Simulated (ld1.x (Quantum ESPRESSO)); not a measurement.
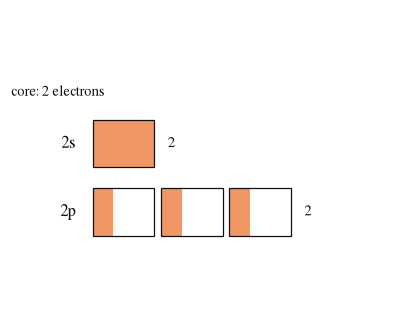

The valence shells of the reference configuration: a box for each of the 2l + 1 orbitals, shaded by the share of the shell that is filled, with the electron count at the right.

**Pseudopotential generation: O (part 1 of 2)**

System: oxygen (O, Z = 8), core [He], reference valence 2s2 2p2 (an ion of charge +2), valence charge 6.
Method: ultrasoft potential, PBE, scalar-relativistic, made with ld1.x (Quantum ESPRESSO) 7.5.

### Input file
```
 &input
   title='O', zed=8., rel=1, dft='PBE', iswitch=3,
   config='[He] 2s2 2p2 3d-2',
   nld=3, rlderiv=1.50, eminld=-6.0, emaxld=5.0, deld=0.02
 /
 &inputp
   pseudotype=3, tm=.true., lloc=2,
   nlcc=.true., new_core_ps=.true.,
   which_augfun='PSQ', rmatch_augfun_nc=.true.,
   file_pseudopw='O.UPF', file_wfcaegen='ae.wfc', file_wfcncgen='nc.wfc', file_beta='beta', file_chi='chi', file_wfcusgen='us.wfc'
 /
5
2S  1  0   2.00   0.00  0.55  0.70  0.0
2S  1  0   0.00  -3.70  0.55  0.70  0.0
2P  2  1   2.00   0.00  1.10  1.35  0.0
2P  2  1   0.00  -2.60  1.10  1.35  0.0
3D  3  2  -2.00   0.30  1.20  1.20  0.0
 &test
   configts(1)='2s2 2p2'
 /
```

### Input of the test run
```
 &input
   title='O', zed=8., rel=1, dft='PBE', iswitch=2,
   config='[He] 2s2 2p2 3d-2'
 /
 &test
   file_pseudo='O.UPF', nconf=8,
   configts(1)='2s2 2p2',
   configts(2)='2s2 2p4',
   configts(3)='2s2 2p3',
   configts(4)='2s2 2p1',
   configts(5)='2s2 2p3.5',
   configts(6)='2s1 2p5',
   configts(7)='2s2 2p0',
   configts(8)='2s1 2p4'
 /
```

Command:
```bash
ld1.x < O.in > O.out
```

### The program's output
```
     Program LD1 v.7.5
     --------------------------- All-electron run ----------------------------

     O
     scalar relativistic calculation

     atomic number is  8.00
     dft =PBE   lsd =0 sic =0 latt =0  beta=0.20 tr2=1.0E-14
     Exchange-correlation= PBE
                           (   1   4   3   4   0   0   0)
     mesh =1095 r(mesh) =  99.04343 a.u. xmin = -7.00 dx = 0.01250
     1 Ry =  13.60569312 eV, c = 137.03599908

     n l     nl                  e(Ry)          e(Ha)          e(eV)
     1 0     1S 1( 2.00)       -40.9936       -20.4968      -557.7458
     2 0     2S 1( 2.00)        -4.2884        -2.1442       -58.3462
     2 1     2P 1( 2.00)        -3.1782        -1.5891       -43.2421

     final scf error:  5.2E-15 reached in  17 iterations

     Etot =    -146.327963 Ry,     -73.163981 Ha,   -1990.893355 eV

     Ekin =     146.232221 Ry,      73.116110 Ha,    1989.590719 eV
     Encl =    -331.493115 Ry,    -165.746557 Ha,   -4510.193594 eV
     Eh   =      53.501195 Ry,      26.750598 Ha,     727.920846 eV
     Exc  =     -14.568264 Ry,      -7.284132 Ha,    -198.211326 eV

     normalization and overlap integrals

     s(1S/1S) =  1.000000  <r> =   0.1993  <r2> =    0.0537  r(max) =   0.1298
     s(2S/2S) =  1.000000  <r> =   1.0288  <r2> =    1.2585  r(max) =   0.8357
     s(2P/2P) =  1.000000  <r> =   1.0021  <r2> =    1.2538  r(max) =   0.7468

     ------------------------ End of All-electron run ------------------------

     --------------------- Generating US pseudopotential ---------------------

      Generating local pot.: lloc=2, matching radius rcloc =   1.2000

      Computing core charge for nlcc:

       r > 0.35 : true rho core
      Core charge pseudized with two Bessel functions
      Integrated core pseudo-charge :   1.30
      Wfc-us  2S rcutus= 0.702  Estimated cut-off energy=    86.33 Ry
      Wfc-us  2S rcutus= 0.702  Estimated cut-off energy=    87.13 Ry
      Wfc-us  2P rcutus= 1.344  Estimated cut-off energy=    44.22 Ry
      Wfc-us  2P rcutus= 1.344  Estimated cut-off energy=    47.77 Ry

     Q pseudized with Bessel functions
     Expected ecutrho=     579.3050 due to l1=  0   l2=  1

     ------------------- End of pseudopotential generation -------------------

     --------------------------- All-electron run ----------------------------

     O
     scalar relativistic calculation

     atomic number is  8.00
     dft =PBE   lsd =0 sic =0 latt =0  beta=0.20 tr2=1.0E-14
     Exchange-correlation= PBE
                           (   1   4   3   4   0   0   0)
     mesh =1095 r(mesh) =  99.04343 a.u. xmin = -7.00 dx = 0.01250
     1 Ry =  13.60569312 eV, c = 137.03599908

     n l     nl                  e(Ry)          e(Ha)          e(eV)
     1 0     1S 1( 2.00)       -40.9936       -20.4968      -557.7458
     2 0     2S 1( 2.00)        -4.2884        -2.1442       -58.3462
     2 1     2P 1( 2.00)        -3.1782        -1.5891       -43.2421

     final scf error:  5.2E-15 reached in  17 iterations

     Etot =    -146.327963 Ry,     -73.163981 Ha,   -1990.893355 eV

     Ekin =     146.232221 Ry,      73.116110 Ha,    1989.590719 eV
     Encl =    -331.493115 Ry,    -165.746557 Ha,   -4510.193594 eV
     Eh   =      53.501195 Ry,      26.750598 Ha,     727.920846 eV
     Exc  =     -14.568264 Ry,      -7.284132 Ha,    -198.211326 eV

     normalization and overlap integrals

     s(1S/1S) =  1.000000  <r> =   0.1993  <r2> =    0.0537  r(max) =   0.1298
     s(2S/2S) =  1.000000  <r> =   1.0288  <r2> =    1.2585  r(max) =   0.8357
     s(2P/2P) =  1.000000  <r> =   1.0021  <r2> =    1.2538  r(max) =   0.7468

     ------------------------ End of All-electron run ------------------------

     Computing logarithmic derivative in   1.49455
     Computing logarithmic derivative in   1.49455
     Computing the partial wave expansion
     R is outside the sphere for l=    0 j= 0.00
     R is outside the sphere for l=    0 j= 0.00
     R is outside the sphere for l=    1 j= 0.00
     R is outside the sphere for l=    1 j= 0.00
       no projector for channel:   2

     ---------------------- Testing the pseudopotential ----------------------

     O
     scalar relativistic calculation

     atomic number is  8.00   valence charge is  6.00
     dft =PBE   lsd =0 sic =0 latt =0  beta=0.20 tr2=1.0E-14
     mesh =1095 r(mesh) =  99.04343 xmin = -7.00 dx = 0.01250

     n l     nl             e AE (Ry)        e PS (Ry)    De AE-PS (Ry)
     1 0     2S   1( 2.00)       -4.28836       -4.28838        0.00001
     2 1     2P   1( 2.00)       -3.17823       -3.17824        0.00001

     eps = 2.3E-17  iter =  4

     Etot =    -146.327963 Ry,     -73.163981 Ha,   -1990.893355 eV
     Etotps =   -32.200394 Ry,     -16.100197 Ha,    -438.108673 eV

     Ekin =      11.571050 Ry,       5.785525 Ha,     157.432150 eV
     Encl =     -55.461760 Ry,     -27.730880 Ha,    -754.595681 eV
     Ehrt =      14.244562 Ry,       7.122281 Ha,     193.807141 eV
     Ecxc =      -9.113716 Ry,      -4.556858 Ha,    -123.998424 eV
     (Ecc =      -4.213915 Ry,      -2.106958 Ha,     -57.333236 eV)
     Epseu=       6.559470 Ry,       3.279735 Ha,      89.246141 eV

     ---------------------- End of pseudopotential test ----------------------
```

### Output of the test run (extracts)
```
     ---------------------- Testing the pseudopotential ----------------------

     O
     scalar relativistic calculation

     atomic number is  8.00   valence charge is  6.00
     dft =PBE   lsd =0 sic =0 latt =0  beta=0.20 tr2=1.0E-14
     mesh =1095 r(mesh) =  99.04343 xmin = -7.00 dx = 0.01250

     n l     nl             e AE (Ry)        e PS (Ry)    De AE-PS (Ry)
     1 0     2S   1( 2.00)       -4.28836       -4.28838        0.00001
     2 1     2P   1( 2.00)       -3.17823       -3.17824        0.00001

     eps = 2.3E-17  iter =  4

     Etot =    -146.327963 Ry,     -73.163981 Ha,   -1990.893355 eV
     Etotps =   -32.200394 Ry,     -16.100197 Ha,    -438.108673 eV

     Ekin =      11.571050 Ry,       5.785525 Ha,     157.432150 eV
     Encl =     -55.461760 Ry,     -27.730880 Ha,    -754.595681 eV
     Ehrt =      14.244562 Ry,       7.122281 Ha,     193.807141 eV
     Ecxc =      -9.113716 Ry,      -4.556858 Ha,    -123.998424 eV
     (Ecc =      -4.213915 Ry,      -2.106958 Ha,     -57.333236 eV)
     Epseu=       6.559470 Ry,       3.279735 Ha,      89.246141 eV

     ---------------------- End of pseudopotential test ----------------------

     ---------------------- Testing the pseudopotential ----------------------

     O
     scalar relativistic calculation

     atomic number is  8.00   valence charge is  6.00
     dft =PBE   lsd =0 sic =0 latt =0  beta=0.20 tr2=1.0E-14
     mesh =1095 r(mesh) =  99.04343 xmin = -7.00 dx = 0.01250

     n l     nl             e AE (Ry)        e PS (Ry)    De AE-PS (Ry)
     1 0     2S   1( 2.00)       -1.76114       -1.76454        0.00340
     2 1     2P   1( 4.00)       -0.66375       -0.67722        0.01347  !

     eps = 1.9E-15  iter = 14

     Etot =    -150.004152 Ry,     -75.002076 Ha,   -2040.910457 eV
     Etotps =   -35.904483 Ry,     -17.952242 Ha,    -488.505380 eV
     dEtot_ae =      -3.676189 Ry
     dEtot_ps =      -3.704090 Ry,   Delta E=       0.027900 Ry

     Ekin =      15.432436 Ry,       7.716218 Ha,     209.968987 eV
     Encl =     -73.792349 Ry,     -36.896174 Ha,   -1003.996055 eV
     Ehrt =      27.303960 Ry,      13.651980 Ha,     371.489298 eV
     Ecxc =     -11.015786 Ry,      -5.507893 Ha,    -149.877407 eV
     (Ecc =      -4.213915 Ry,      -2.106958 Ha,     -57.333236 eV)
     Epseu=       6.167256 Ry,       3.083628 Ha,      83.909797 eV

     ---------------------- End of pseudopotential test ----------------------

     ---------------------- Testing the pseudopotential ----------------------

     O
     scalar relativistic calculation

     atomic number is  8.00   valence charge is  6.00
     dft =PBE   lsd =0 sic =0 latt =0  beta=0.20 tr2=1.0E-14
     mesh =1095 r(mesh) =  99.04343 xmin = -7.00 dx = 0.01250

     n l     nl             e AE (Ry)        e PS (Ry)    De AE-PS (Ry)
     1 0     2S   1( 2.00)       -2.91523       -2.92513        0.00991  !
     2 1     2P   1( 3.00)       -1.79705       -1.81475        0.01770  !

     eps = 2.5E-15  iter = 22

     Etot =    -148.796508 Ry,     -74.398254 Ha,   -2024.479622 eV
     Etotps =   -34.679596 Ry,     -17.339798 Ha,    -471.839946 eV
     dEtot_ae =      -2.468545 Ry
     dEtot_ps =      -2.479203 Ry,   Delta E=       0.010658 Ry

     Ekin =      13.920277 Ry,       6.960138 Ha,     189.395011 eV
     Encl =     -65.638209 Ry,     -32.819104 Ha,    -893.053325 eV
     Ehrt =      20.717318 Ry,      10.358659 Ha,     281.873475 eV
     Ecxc =     -10.159878 Ry,      -5.079939 Ha,    -138.232183 eV
     (Ecc =      -4.213915 Ry,      -2.106958 Ha,     -57.333236 eV)
     Epseu=       6.480896 Ry,       3.240448 Ha,      88.177076 eV

     ---------------------- End of pseudopotential test ----------------------

     ---------------------- Testing the pseudopotential ----------------------

     O
     scalar relativistic calculation

     atomic number is  8.00   valence charge is  6.00
     dft =PBE   lsd =0 sic =0 latt =0  beta=0.20 tr2=1.0E-14
     mesh =1095 r(mesh) =  99.04343 xmin = -7.00 dx = 0.01250

     n l     nl             e AE (Ry)        e PS (Ry)    De AE-PS (Ry)
     1 0     2S   1( 2.00)       -5.84242       -5.82623       -0.01619  !
     2 1     2P   1( 1.00)       -4.77428       -4.75154       -0.02275  !

     eps = 3.9E-15  iter =  7

     Etot =    -142.368669 Ry,     -71.184335 Ha,   -1937.024424 eV
     Etotps =   -28.253412 Ry,     -14.126706 Ha,    -384.407256 eV
     dEtot_ae =       3.959293 Ry
     dEtot_ps =       3.946981 Ry,   Delta E=       0.012312 Ry

     Ekin =       8.545349 Ry,       4.272674 Ha,     116.265395 eV
     Encl =     -43.276010 Ry,     -21.638005 Ha,    -588.800117 eV
     Ehrt =       8.466296 Ry,       4.233148 Ha,     115.189825 eV
     Ecxc =      -7.890794 Ry,      -3.945397 Ha,    -107.359726 eV
     (Ecc =      -4.213915 Ry,      -2.106958 Ha,     -57.333236 eV)
     Epseu=       5.901748 Ry,       2.950874 Ha,      80.297368 eV

     ---------------------- End of pseudopotential test ----------------------

     ---------------------- Testing the pseudopotential ----------------------

     O
     scalar relativistic calculation

     atomic number is  8.00   valence charge is  6.00
     dft =PBE   lsd =0 sic =0 latt =0  beta=0.20 tr2=1.0E-14
     mesh =1095 r(mesh) =  99.04343 xmin = -7.00 dx = 0.01250

     n l     nl             e AE (Ry)        e PS (Ry)    De AE-PS (Ry)
     1 0     2S   1( 2.00)       -2.30727       -2.31564        0.00838  !
     2 1     2P   1( 3.50)       -1.19639       -1.21436        0.01798  !

     eps = 3.3E-15  iter = 13

     Etot =    -149.542165 Ry,     -74.771082 Ha,   -2034.624804 eV
     Etotps =   -35.434450 Ry,     -17.717225 Ha,    -482.110255 eV
     dEtot_ae =      -3.214202 Ry
     dEtot_ps =      -3.234057 Ry,   Delta E=       0.019854 Ry

     Ekin =      14.790341 Ry,       7.395171 Ha,     201.232843 eV
     Encl =     -69.986432 Ry,     -34.993216 Ha,    -952.213918 eV
     Ehrt =      24.047121 Ry,      12.023560 Ha,     327.177743 eV
     Ecxc =     -10.615141 Ry,      -5.307570 Ha,    -144.426345 eV
     (Ecc =      -4.213915 Ry,      -2.106958 Ha,     -57.333236 eV)
     Epseu=       6.329661 Ry,       3.164830 Ha,      86.119422 eV

     ---------------------- End of pseudopotential test ----------------------

     ---------------------- Testing the pseudopotential ----------------------

     O
     scalar relativistic calculation

     atomic number is  8.00   valence charge is  6.00
     dft =PBE   lsd =0 sic =0 latt =0  beta=0.20 tr2=1.0E-14
     mesh =1095 r(mesh) =  99.04343 xmin = -7.00 dx = 0.01250

     n l     nl             e AE (Ry)        e PS (Ry)    De AE-PS (Ry)
     1 0     2S   1( 1.00)       -1.79485       -1.79635        0.00150
     2 1     2P   1( 5.00)       -0.69467       -0.70782        0.01314  !

     eps = 6.4E-15  iter = 13

     Etot =    -148.905333 Ry,     -74.452667 Ha,   -2025.960272 eV
     Etotps =   -34.816509 Ry,     -17.408254 Ha,    -473.702733 eV
     dEtot_ae =      -2.577371 Ry
     dEtot_ps =      -2.616115 Ry,   Delta E=       0.038744 Ry

     Ekin =      16.928963 Ry,       8.464482 Ha,     230.330277 eV
     Encl =     -73.713908 Ry,     -36.856954 Ha,   -1002.928814 eV
     Ehrt =      27.109636 Ry,      13.554818 Ha,     368.845381 eV
     Ecxc =     -10.926259 Ry,      -5.463130 Ha,    -148.659330 eV
     (Ecc =      -4.213915 Ry,      -2.106958 Ha,     -57.333236 eV)
     Epseu=       5.785060 Ry,       2.892530 Ha,      78.709752 eV

     ---------------------- End of pseudopotential test ----------------------

     ---------------------- Testing the pseudopotential ----------------------

     O
     scalar relativistic calculation

     atomic number is  8.00   valence charge is  6.00
     dft =PBE   lsd =0 sic =0 latt =0  beta=0.20 tr2=1.0E-14
     mesh =1095 r(mesh) =  99.04343 xmin = -7.00 dx = 0.01250

     n l     nl             e AE (Ry)        e PS (Ry)    De AE-PS (Ry)
     1 0     2S   1( 2.00)       -7.55005       -7.52830       -0.02176  !
     2 1     2P   1( 0.00)       -6.56027       -6.53514       -0.02513  !

     eps = 6.3E-15  iter =  8

     Etot =    -136.716273 Ry,     -68.358137 Ha,   -1860.119656 eV
     Etotps =   -22.626269 Ry,     -11.313134 Ha,    -307.846068 eV
     dEtot_ae =       9.611690 Ry
     dEtot_ps =       9.574125 Ry,   Delta E=       0.037565 Ry

     Ekin =       4.967814 Ry,       2.483907 Ha,      67.590557 eV
     Encl =     -29.084607 Ry,     -14.542303 Ha,    -395.716233 eV
     Ehrt =       3.852838 Ry,       1.926419 Ha,      52.420530 eV
     Ecxc =      -6.518247 Ry,      -3.259124 Ha,     -88.685271 eV
     (Ecc =      -4.213915 Ry,      -2.106958 Ha,     -57.333236 eV)
     Epseu=       4.155933 Ry,       2.077966 Ha,      56.544349 eV

     ---------------------- End of pseudopotential test ----------------------

     ---------------------- Testing the pseudopotential ----------------------

     O
     scalar relativistic calculation

     atomic number is  8.00   valence charge is  6.00
     dft =PBE   lsd =0 sic =0 latt =0  beta=0.20 tr2=1.0E-14
     mesh =1095 r(mesh) =  99.04343 xmin = -7.00 dx = 0.01250

     n l     nl             e AE (Ry)        e PS (Ry)    De AE-PS (Ry)
     1 0     2S   1( 1.00)       -2.92540       -2.93708        0.01168  !
     2 1     2P   1( 4.00)       -1.80506       -1.82718        0.02212  !

     eps = 6.3E-15  iter = 10

     Etot =    -147.677224 Ry,     -73.838612 Ha,   -2009.250990 eV
     Etotps =   -33.569440 Ry,     -16.784720 Ha,    -456.735503 eV
     dEtot_ae =      -1.349261 Ry
     dEtot_ps =      -1.369047 Ry,   Delta E=       0.019785 Ry

     Ekin =      15.534406 Ry,       7.767203 Ha,     211.356366 eV
     Encl =     -65.791277 Ry,     -32.895638 Ha,    -895.135921 eV
     Ehrt =      20.650960 Ry,      10.325480 Ha,     280.970621 eV
     Ecxc =     -10.097056 Ry,      -5.048528 Ha,    -137.377444 eV
     (Ecc =      -4.213915 Ry,      -2.106958 Ha,     -57.333236 eV)
     Epseu=       6.133526 Ry,       3.066763 Ha,      83.450876 eV

     ---------------------- End of pseudopotential test ----------------------
```

(Continued in part 2.) Outcome of the run: generated, with a ghost state.

Cost: the run behind this took 0.77 s (wall time) on one thread (processor not recorded).
